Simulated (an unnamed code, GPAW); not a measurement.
# Work function of a 7-layer slab of Au(111) at several levels, part 2 of 3

Wanted: work functions and dipole of a 7-layer slab of Au(111), with the cost of each level.

GPAW 26.7.0 and the unnamed code; unnamed-code plane waves; slab in vacuum with a dipole correction, relaxation (the session's first sound run).

So far: The structure; Relaxation.

## (2) Relaxation (continued)

The electrostatic potential energy of an electron (with the applied field's), less the Fermi level, planar mean oscillates, so the rows of the table below give means over windows of 2.38 Å about each position, cut where the curve ends. Its maxima inside the range that stand out by 2 % of the span (Å: eV): 10.1: 0.345, 12.5: 0.272, 14.9: 0.951, 17.4: 1.07, 19.9: 0.916, 22.3: 1.41. Its minima: 9.1: -16.8, 11.3: -17.2, 13.7: -17.2, 16.2: -17.1, 18.6: -17.1, 21.1: -17.0, 23.7: -16.7.

The electrostatic potential energy of an electron (with the applied field's), less the Fermi level, planar mean by z; means over each step:

```csv
z (Å),"electrostatic potential energy of an electron (with the applied field's), less the Fermi level, planar mean (eV)"
1.19,5.15
3.57,5.14
5.95,5.09
8.33,-6.00
10.71,-8.70
13.09,-8.77
15.47,-8.01
17.85,-7.95
20.23,-7.98
22.61,-7.35
24.99,0.363
27.37,5.23
29.75,5.24
```

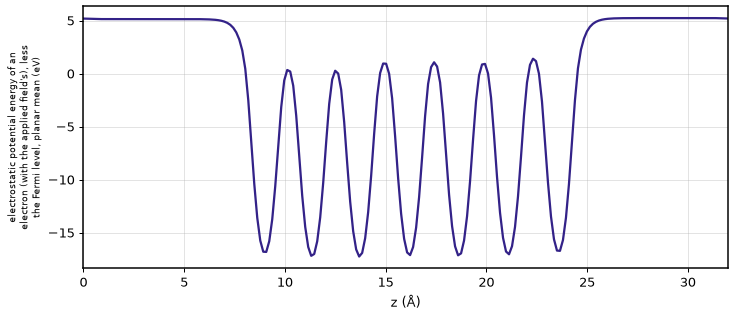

Electrostatic potential energy of an electron (with the applied field's), less the Fermi level, planar mean, plotted against z.

The valence density, planar mean oscillates, so the rows of the table below give means over windows of 2.45 Å about each position, cut where the curve ends. Its maxima inside the range that stand out by 2 % of the span (Å: e/Å³): 9.1: 2.32, 11.3: 2.34, 13.7: 2.35, 16.2: 2.35, 18.6: 2.34, 21.1: 2.35, 23.7: 2.32. Its minima: 10.1: 0.251, 12.5: 0.249, 14.9: 0.213, 17.4: 0.209, 19.9: 0.221, 22.3: 0.197.

The valence density, planar mean by z; means over each step:

```csv
z (Å),"valence density, planar mean (e/Å³)"
3.68,4.9e-6
6.12,0.00423
8.58,1.02
11.03,1.09
13.47,1.09
15.93,1.07
18.38,1.07
20.83,1.08
23.28,1.07
25.73,0.0378
28.18,3.4e-5
```

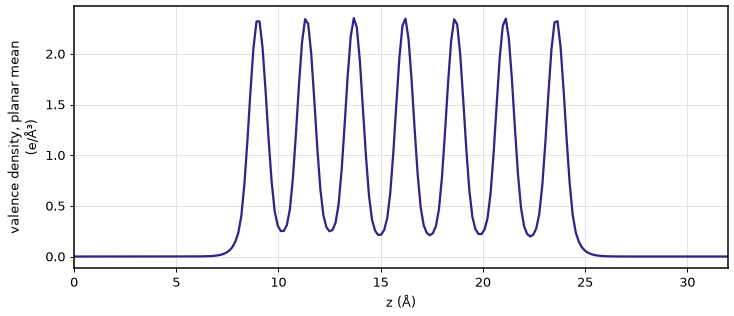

Valence density, planar mean, plotted against z.

The relaxation lowered the energy of the cell by 0.0935 eV.

## (3) Plane waves, PBE

The work function is the vacuum plateau of the electrostatic potential less the Fermi level; a dipole layer lets the two faces have plateaus of their own.

This step: GPAW, PAW setups; slab in vacuum (GPAW 26.7.0).

File run.py:

```python
import json
import numpy as np
from ase import Atoms
from gpaw import GPAW, PW

slab = Atoms(
    ['Au', 'Au', 'Au', 'Au', 'Au', 'Au', 'Au'],
    positions=[
        [0.00000, 0.00000, 9.00000],
        [1.44250, 0.83283, 11.35559],
        [2.88500, 1.66565, 13.71118],
        [0.00000, 0.00000, 16.17842],
        [1.44250, 0.83283, 18.64374],
        [2.88500, 1.66565, 21.08829],
        [0.00000, 0.00000, 23.58579]],
    cell=[[2.885, 0.0, 0.0], [1.4425, 2.49848, 0.0], [0.0, 0.0, 32.13353]],
    pbc=[True, True, False])

slab.calc = GPAW(mode=PW(400), xc='PBE', kpts={'size': (13, 13, 1), 'gamma': True},
                 occupations={'name': 'fermi-dirac', 'width': 0.1}, nbands='140%',
                 convergence={'density': 1e-05}, maxiter=200,
                 poissonsolver={'dipolelayer': 'xy'},
                 symmetry={'tolerance': 1e-3}, txt='slab.txt')
result = {}
energy = slab.get_potential_energy()
fermi = slab.calc.get_fermi_level()
v = slab.calc.get_electrostatic_potential().mean((0, 1)) - fermi
n = slab.calc.get_pseudo_density().mean((0, 1))
L = slab.cell[2, 2]
z = np.arange(len(v)) * L / len(v)
low, high = slab.positions[:, 2].min(), slab.positions[:, 2].max()
below, above = np.interp([low - 6.8, high + 6.8], z, v)
slopes = [np.interp(x, z, np.gradient(v, z)) for x in (low - 6.8, high + 6.8)]
eps = np.array([[slab.calc.get_eigenvalues(k, s) for k in range(len(slab.calc.get_ibz_k_points()))]
                for s in range(slab.calc.get_number_of_spins())]) - fermi
top, bottom = eps[eps < 0].max(), eps[eps > 0].min()
dipole = slab.get_dipole_moment()[2]
print(f'energy {energy:.4f} eV, Fermi level {fermi:.4f} eV, dipole {dipole:.5f} e A')
print(f'potential 6.8 A off the faces, from the Fermi level: lower {below:.4f} eV, upper {above:.4f} eV')
print(f'slope of the potential there: lower {slopes[0]:.5f}, upper {slopes[1]:.5f} eV/A')
print(f'nearest levels on the mesh: {top:.4f} and {bottom:.4f} eV')
print('magnetic moment', round(slab.get_magnetic_moment(), 3))
result.update(energy=energy, fermi=fermi, dipole=dipole, below=below, above=above, slopes=slopes, edges=[top, bottom],
              z=z.tolist(), v=v.tolist(), n=n.tolist(), positions=slab.positions.tolist(),
              forces=slab.get_forces(apply_constraint=False).tolist(), moments=slab.get_magnetic_moments().tolist())
json.dump(result, open('result.json', 'w'))
```

Launch:

```
$ OMP_NUM_THREADS=1 OPENBLAS_NUM_THREADS=1 python run.py
```

Numbers of over 12 decimals in the logs are rounded to 6 here.

Output:

```text
energy -21.2164 eV, Fermi level 2.5688 eV, dipole -0.00407 e A
potential 6.8 A off the faces, from the Fermi level: lower 5.1373 eV, upper 5.2318 eV
slope of the potential there: lower -0.00000, upper 0.00001 eV/A
nearest levels on the mesh: -0.0726 and 0.1661 eV
magnetic moment 0.0
```

This step gave:

- dipole along the normal: -0.004072 e·Å
- levels nearest the Fermi level on the mesh: -0.07264, 0.1661 eV from the Fermi level
- upper work function: 5.232 eV
- lower work function: 5.137 eV

The electrostatic potential energy of an electron (without an applied field's), less the Fermi level, planar mean oscillates, so the rows of the table below give means over windows of 2.46 Å about each position, cut where the curve ends. Its maxima inside the range that stand out by 2 % of the span (Å: eV): 10.2: 0.384, 12.5: 0.284, 15.0: 0.994, 17.5: 1.02, 19.9: 0.931, 22.4: 1.39. Its minima: 9.0: -23.3, 11.4: -23.6, 13.7: -23.7, 16.2: -23.5, 18.6: -23.6, 21.1: -23.4, 23.6: -23.2.

The electrostatic potential energy of an electron (without an applied field's), less the Fermi level, planar mean by z; means over each step:

```csv
z (Å),"electrostatic potential energy of an electron (without an applied field's), less the Fermi level, planar mean (eV)"
1.23,5.14
3.69,5.14
6.15,5.03
8.61,-8.34
11.07,-9.63
13.53,-9.58
15.99,-9.32
18.45,-9.34
20.91,-9.25
23.37,-8.87
25.83,4.67
28.29,5.23
30.75,5.23
```

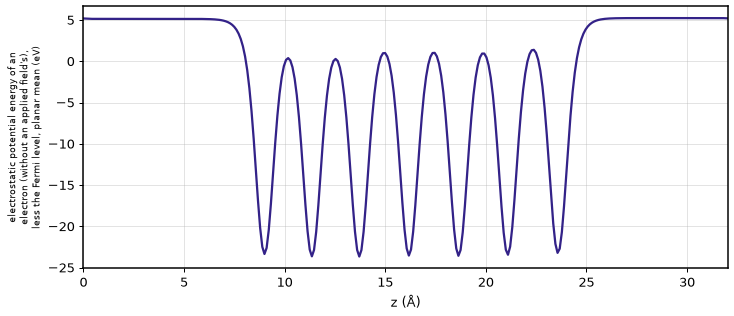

Electrostatic potential energy of an electron (without an applied field's), less the Fermi level, planar mean, plotted against z.

The pseudo valence density, planar mean oscillates, so the rows of the table below give means over windows of 2.36 Å about each position, cut where the curve ends. Its maxima inside the range that stand out by 2 % of the span (Å: e/Å³): 9.0: 1.27, 11.4: 1.28, 13.7: 1.28, 16.3: 1.23, 18.6: 1.28, 21.0: 1.24, 23.6: 1.27. Its minima: 10.3: 0.254, 12.6: 0.258, 15.0: 0.211, 17.4: 0.213, 19.9: 0.219, 22.3: 0.200.

Pseudo valence density, planar mean against z; means over each step:

```csv
z (Å),"pseudo valence density, planar mean (e/Å³)"
3.54,3.2e-6
5.90,0.00204
8.26,0.515
10.62,0.648
12.98,0.647
15.34,0.610
17.70,0.603
20.06,0.607
22.42,0.577
24.78,0.316
27.14,5.6e-4
29.50,0
```

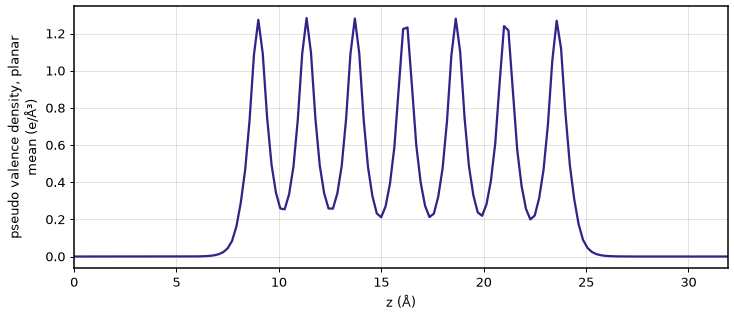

Pseudo valence density, planar mean, plotted against z.

Force by atom:

```csv
atom,x (eV/Å),y (eV/Å),z (eV/Å),size
Au1,0.000,0.000,-0.586,0.586
Au2,0.000,0.000,0.091,0.091
Au3,0.000,0.000,0.417,0.417
Au4,0.000,0.000,0.000,0.000
Au5,0.000,0.000,-0.012,0.012
Au6,0.000,0.000,0.023,0.023
Au7,0.000,0.000,0.067,0.067
```

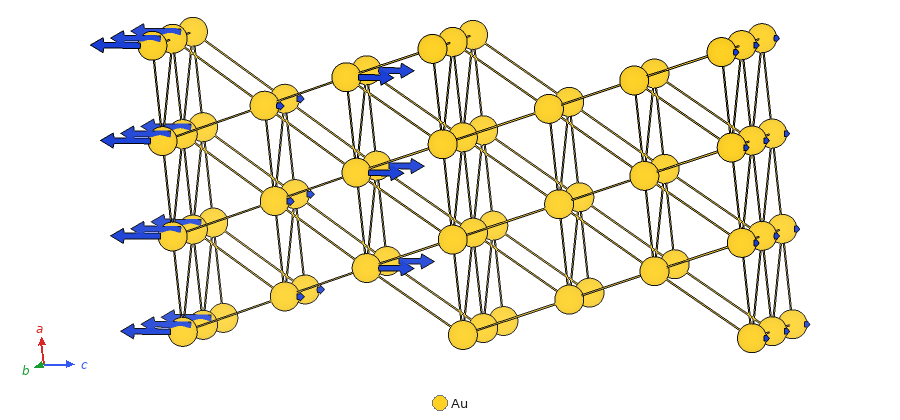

Force as arrows, the longest 0.586 eV/Å. 3×2×1 cells are drawn. Some periodic images of atoms are drawn too.

The potential is flat to 6.5e-6 eV/Å where it is read, so the vacuum is wide enough. The geometry is the other program's minimum; here the largest force on a free atom is 0.067 eV/Å.

## (4) Self-consistent run: xc = "RPBE"

The same geometry under RPBE, to see how far the functional moves the levels against the vacuum.

Changes to run.py since step 3:

```diff
@@ -18,3 +18,3 @@
 
-slab.calc = GPAW(mode=PW(400), xc='PBE', kpts={'size': (13, 13, 1), 'gamma': True},
+slab.calc = GPAW(mode=PW(400), xc='RPBE', kpts={'size': (13, 13, 1), 'gamma': True},
                  occupations={'name': 'fermi-dirac', 'width': 0.1}, nbands='140%',
```

Output:

```text
energy -17.2623 eV, Fermi level 2.7144 eV, dipole -0.00408 e A
potential 6.8 A off the faces, from the Fermi level: lower 4.9549 eV, upper 5.0496 eV
slope of the potential there: lower 0.00003, upper -0.00000 eV/A
nearest levels on the mesh: -0.0726 and 0.1690 eV
magnetic moment 0.0
```

Numbers from this step:

| Item | Value |
| --- | --- |
| dipole along the normal | -0.004081 e·Å |
| levels nearest the Fermi level on the mesh | -0.07258, 0.1690 eV from the Fermi level |
| upper work function | 5.050 eV |
| lower work function | 4.955 eV |

The electrostatic potential energy of an electron (without an applied field's), less the Fermi level, planar mean oscillates, so the rows of the table below give means over windows of 2.46 Å about each position, cut where the curve ends. Its maxima inside the range that stand out by 2 % of the span (Å: eV): 10.2: 0.244, 12.5: 0.148, 15.0: 0.855, 17.5: 0.876, 19.9: 0.791, 22.4: 1.24. Its minima: 9.0: -23.4, 11.4: -23.7, 13.7: -23.7, 16.2: -23.6, 18.6: -23.6, 21.1: -23.5, 23.6: -23.3.

Electrostatic potential energy of an electron (without an applied field's), less the Fermi level, planar mean against z; means over each step:

```csv
z (Å),"electrostatic potential energy of an electron (without an applied field's), less the Fermi level, planar mean (eV)"
1.23,4.96
3.69,4.95
6.15,4.85
8.61,-8.46
11.07,-9.74
13.53,-9.69
15.99,-9.43
18.45,-9.45
20.91,-9.37
23.37,-8.99
25.83,4.49
28.29,5.05
30.75,5.05
```

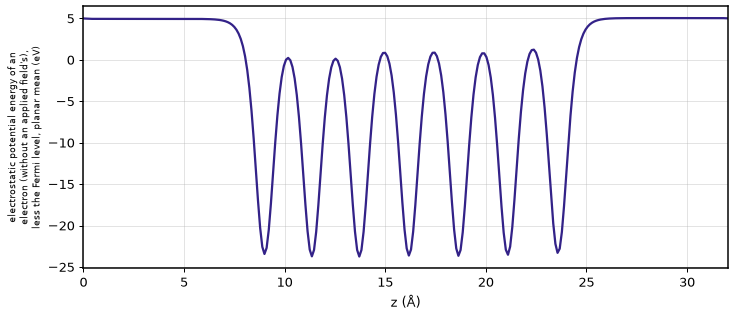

Electrostatic potential energy of an electron (without an applied field's), less the Fermi level, planar mean, plotted against z.

The pseudo valence density, planar mean oscillates, so the rows of the table below give means over windows of 2.36 Å about each position, cut where the curve ends. Its maxima inside the range that stand out by 2 % of the span (Å: e/Å³): 9.0: 1.28, 11.4: 1.28, 13.7: 1.28, 16.3: 1.23, 18.6: 1.28, 21.0: 1.24, 23.6: 1.27. Its minima: 10.3: 0.253, 12.6: 0.257, 15.0: 0.211, 17.4: 0.212, 19.9: 0.219, 22.3: 0.199.

Pseudo valence density, planar mean against z; means over each step:

```csv
z (Å),"pseudo valence density, planar mean (e/Å³)"
3.54,3.7e-6
5.90,0.00203
8.26,0.515
10.62,0.648
12.98,0.647
15.34,0.610
17.70,0.603
20.06,0.607
22.42,0.576
24.78,0.316
27.14,5.8e-4
29.50,0
```

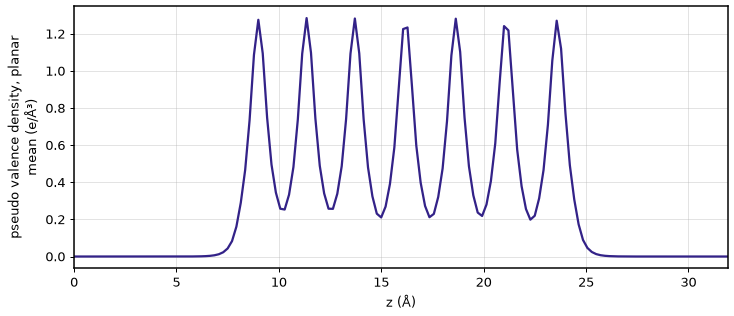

Pseudo valence density, planar mean against z.

Force by atom:

```csv
atom,x (eV/Å),y (eV/Å),z (eV/Å),size
Au1,0.000,0.000,-0.761,0.761
Au2,0.000,0.000,0.094,0.094
Au3,0.000,0.000,0.431,0.431
Au4,0.000,0.000,-0.001,0.001
Au5,0.000,0.000,-0.015,0.015
Au6,0.000,0.000,0.027,0.027
Au7,0.000,0.000,0.225,0.225
```

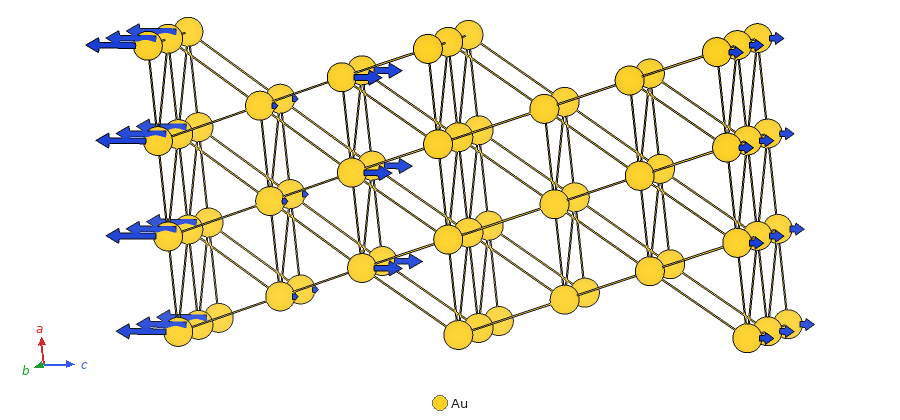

Force as arrows, the longest 0.761 eV/Å. 3×2×1 cells are drawn. Some periodic images of atoms are drawn too.

The upper face's work function is 5.050 eV, against 5.232 eV in the first plane-wave PBE run at this geometry.

## (5) Self-consistent run: xc = "vdW-DF2"

The same geometry under vdW-DF2, to see how far the functional moves the levels against the vacuum (the van der Waals functionals take revPBE setups).

Changes to run.py since step 4:

```diff
@@ -18,3 +18,3 @@
 
-slab.calc = GPAW(mode=PW(400), xc='RPBE', kpts={'size': (13, 13, 1), 'gamma': True},
+slab.calc = GPAW(mode=PW(400), xc='vdW-DF2', kpts={'size': (13, 13, 1), 'gamma': True},
                  occupations={'name': 'fermi-dirac', 'width': 0.1}, nbands='140%',
```

Output:

```text
energy -1142.5447 eV, Fermi level 2.6042 eV, dipole -0.00384 e A
potential 6.8 A off the faces, from the Fermi level: lower 5.4340 eV, upper 5.5226 eV
slope of the potential there: lower -0.00005, upper 0.00016 eV/A
nearest levels on the mesh: -0.0811 and 0.1775 eV
magnetic moment 0.0
```

Numbers from this step:

```yaml
dipole_along_the_normal: -0.003841 e·Å
levels_nearest_the_fermi_level_on_the_mesh: -0.08112, 0.1775 eV from the Fermi level
upper_work_function: 5.523 eV
lower_work_function: 5.434 eV
```

The electrostatic potential energy of an electron (without an applied field's), less the Fermi level, planar mean oscillates, so the rows of the table below give means over windows of 2.46 Å about each position, cut where the curve ends. Its maxima inside the range that stand out by 2 % of the span (Å: eV): 10.2: -0.0935, 12.5: -0.214, 15.0: 0.511, 17.5: 0.534, 19.9: 0.451, 22.4: 0.931. Its minima: 9.0: -23.5, 11.4: -23.9, 13.7: -23.9, 16.2: -23.8, 18.6: -23.8, 21.1: -23.6, 23.6: -23.4.

Electrostatic potential energy of an electron (without an applied field's), less the Fermi level, planar mean against z; means over each step:

```csv
z (Å),"electrostatic potential energy of an electron (without an applied field's), less the Fermi level, planar mean (eV)"
1.23,5.44
3.69,5.43
6.15,5.30
8.61,-8.47
11.07,-9.99
13.53,-9.94
15.99,-9.66
18.45,-9.69
20.91,-9.59
23.37,-9.11
25.83,4.87
28.29,5.52
30.75,5.52
```

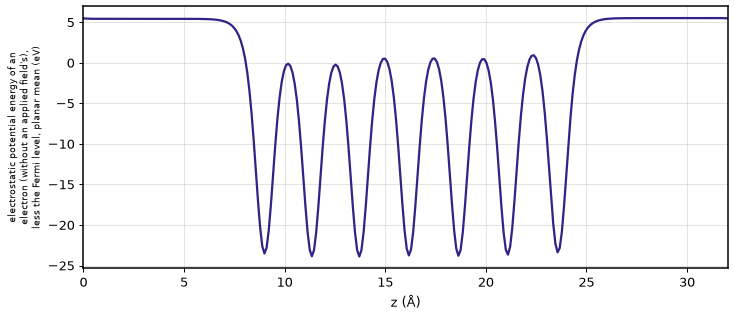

Electrostatic potential energy of an electron (without an applied field's), less the Fermi level, planar mean against z.

The upper face's work function is 5.523 eV, against 5.232 eV in the first plane-wave PBE run at this geometry.

## (6) Self-consistent run: xc = "LDA"

The same geometry under LDA, to see how far the functional moves the levels against the vacuum.

Changes to run.py since step 5:

```diff
@@ -18,3 +18,3 @@
 
-slab.calc = GPAW(mode=PW(400), xc='vdW-DF2', kpts={'size': (13, 13, 1), 'gamma': True},
+slab.calc = GPAW(mode=PW(400), xc='LDA', kpts={'size': (13, 13, 1), 'gamma': True},
                  occupations={'name': 'fermi-dirac', 'width': 0.1}, nbands='140%',
```

Output:

```text
energy -29.2070 eV, Fermi level 2.1574 eV, dipole -0.00414 e A
potential 6.8 A off the faces, from the Fermi level: lower 5.5594 eV, upper 5.6556 eV
slope of the potential there: lower 0.00001, upper 0.00000 eV/A
nearest levels on the mesh: -0.0743 and 0.1592 eV
magnetic moment 0.0
```

Numbers from this step:

| Item | Value |
| --- | --- |
| dipole along the normal | -0.004142 e·Å |
| levels nearest the Fermi level on the mesh | -0.07431, 0.1592 eV from the Fermi level |
| upper work function | 5.656 eV |
| lower work function | 5.559 eV |

The upper face's work function is 5.656 eV, against 5.232 eV in the first plane-wave PBE run at this geometry.

## (7) OptPBE vdW: xc = "optPBE-vdW"

The same geometry under optPBE-vdW, to see how far the functional moves the levels against the vacuum (the van der Waals functionals take revPBE setups).

Changes to run.py since step 6:

```diff
@@ -18,3 +18,3 @@
 
-slab.calc = GPAW(mode=PW(400), xc='LDA', kpts={'size': (13, 13, 1), 'gamma': True},
+slab.calc = GPAW(mode=PW(400), xc='optPBE-vdW', kpts={'size': (13, 13, 1), 'gamma': True},
                  occupations={'name': 'fermi-dirac', 'width': 0.1}, nbands='140%',
```

Output:

```text
energy -134.6847 eV, Fermi level 2.5175 eV, dipole -0.00396 e A
potential 6.8 A off the faces, from the Fermi level: lower 5.2860 eV, upper 5.3777 eV
slope of the potential there: lower -0.00002, upper 0.00000 eV/A
nearest levels on the mesh: -0.0745 and 0.1909 eV
magnetic moment 0.0
```

Numbers from this step:

| Item | Value |
| --- | --- |
| dipole along the normal | -0.003960 e·Å |
| levels nearest the Fermi level on the mesh | -0.07452, 0.1909 eV from the Fermi level |
| upper work function | 5.378 eV |
| lower work function | 5.286 eV |

The upper face's work function is 5.378 eV, against 5.232 eV in the first plane-wave PBE run at this geometry.

## (8) Self-consistent run: xc = "revPBE"

The same geometry under revPBE, to see how far the functional moves the levels against the vacuum.

Changes to run.py since step 7:

```diff
@@ -18,3 +18,3 @@
 
-slab.calc = GPAW(mode=PW(400), xc='optPBE-vdW', kpts={'size': (13, 13, 1), 'gamma': True},
+slab.calc = GPAW(mode=PW(400), xc='revPBE', kpts={'size': (13, 13, 1), 'gamma': True},
                  occupations={'name': 'fermi-dirac', 'width': 0.1}, nbands='140%',
```

Output:

```text
energy -17.9434 eV, Fermi level 2.6859 eV, dipole -0.00409 e A
potential 6.8 A off the faces, from the Fermi level: lower 4.9780 eV, upper 5.0729 eV
slope of the potential there: lower -0.00001, upper 0.00000 eV/A
nearest levels on the mesh: -0.0729 and 0.1679 eV
magnetic moment 0.0
```

This step gave:

```yaml
dipole_along_the_normal: -0.004092 e·Å
levels_nearest_the_fermi_level_on_the_mesh: -0.07295, 0.1679 eV from the Fermi level
upper_work_function: 5.073 eV
lower_work_function: 4.978 eV
```

The upper face's work function is 5.073 eV, against 5.232 eV in the first plane-wave PBE run at this geometry.

(Part 2 of 3 ends here.)

[Logs are printed without paths, hosts, clocks, repeated set-up lines and the standing remarks that a program may print on its own settings, such as how far it seeks lower states.]

[Hosts, paths, dates, database ids (printed as entryN), source tags and the programs' standing remarks are cut or masked in the printed files.]
